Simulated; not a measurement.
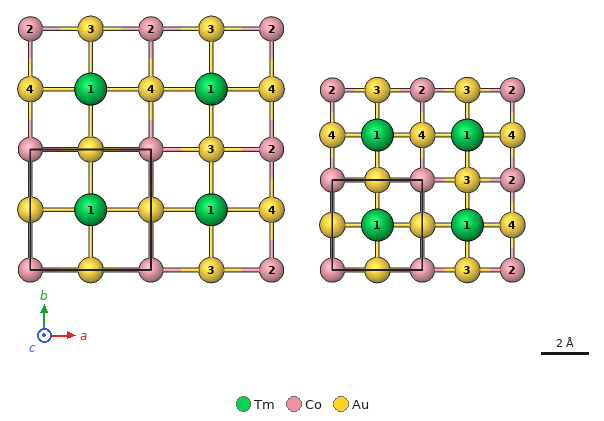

Two geometries of a crystal of TmCoAu3 (a generated structure, set up in P4/mmm) (coarse preliminary run), drawn at one scale. One is the start of a relaxation, the other its converged end. A ball-and-stick model of the cell of the calculation, repeated 2 × 2 × 1 with one cell outlined, seen along the c axis.

Method: DFT PBE, scalar-relativistic, plane waves, PAW; 4f electrons in the core of a trivalent norm-conserving potential. Settings: plane-wave cutoff 690 eV; k-point mesh 4 × 4 × 4; occupations gaussian; smearing width 0.1 eV; collinear spin; cell and atoms relaxed; force threshold 0.04 eV/Å; at most 70 steps.

Which of the two is the end point?

The left one is the relaxed one. No atom moves by more than 0.005 Å relative to the cell. Cell: a = b 3.901 → 5.228 Å (+34.0 %), c 6.131 → 5.233 Å (−14.6 %). Volume +53.3 %. Some distances before and after: Au–Au 1.951 → 2.614 Å, Au–Co 1.951 → 2.614 Å, Au–Tm 3.066 → 2.617 Å. The space group stays P4/mmm (No. 123). Over 9 accepted moves (12 points after the start) the energy falls by 38.429 eV per cell of the calculation. All forces vanish by symmetry, so only the cell relaxes. The pressure goes from 209.89 to 0.05 GPa. The line search rejected the trial step at point 8 of the run. The SCF was repeated twice at an unchanged geometry on a basis and grid sized afresh for the cell, which shifted the energy by 0.460 eV per cell of the calculation at most. The run may lie on a higher electronic state than the lowest, so the end point isn't shown to be the ground-state structure. Cost: 14 min on 1 thread of Intel(R) Xeon(R) Processor @ 2.70GHz (shared host), peak memory 1.1 GiB.

Limits of the set-up: the k-point mesh is coarse for a cell with partly filled bands.
